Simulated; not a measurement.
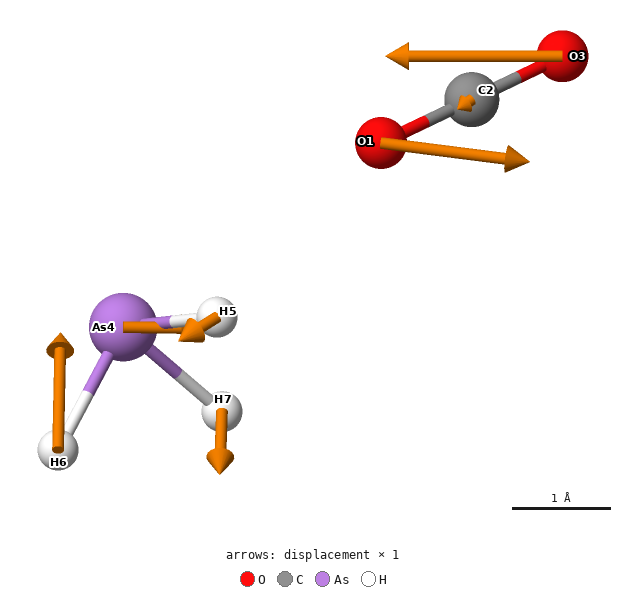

This is a relaxation of CH₃AsO₂. The starting structure is drawn; orange arrows show the displacements, at their true length. The two geometries are superimposed by the best rigid fit.

Style: ball-and-stick. Shown from a free direction.

The calculation used RKS PBE0-D4/def2-TZVP. Set-up: force threshold 0.005 eV/Å; at most 200 steps.

Q: What happened in the run?

A: O3 moves most after the best rigid fit: 1.82 Å. By element the largest moves are O 1.82 Å, H 1.56 Å, As 0.84 Å, C 0.20 Å. Among the contacts that change: As4–H5 1.539 → 1.520 Å, C2–O3 1.174 → 1.157 Å. After 61 accepted moves (75 points after the start) the energy has fallen by 0.078 eV. Largest force component: 1.8 eV/Å at the start, 0.0041 eV/Å at the end. The line search rejected the trial steps at points 6, 8, 11, 14, 18, 26, 28, 31 and more of the run, counted from 0. The forces were under the threshold at step 64 (counted from 0), but the run went on from there.

Limits of the set-up: the start holds two separate molecules, 3.1 Å apart at their closest, whose relative position is a soft coordinate.

Time and hardware: the PBE0-D4/def2-TZVP relaxation behind this (7 atoms in its input) took 2 min of wall time on 4 threads of Arm Neoverse V2. Launch command: `dft run in.yaml --threads 4 --pin off --events-out ev --progress --plain --max-ram 9574MiB`. The host was shared, and the program was a development build.
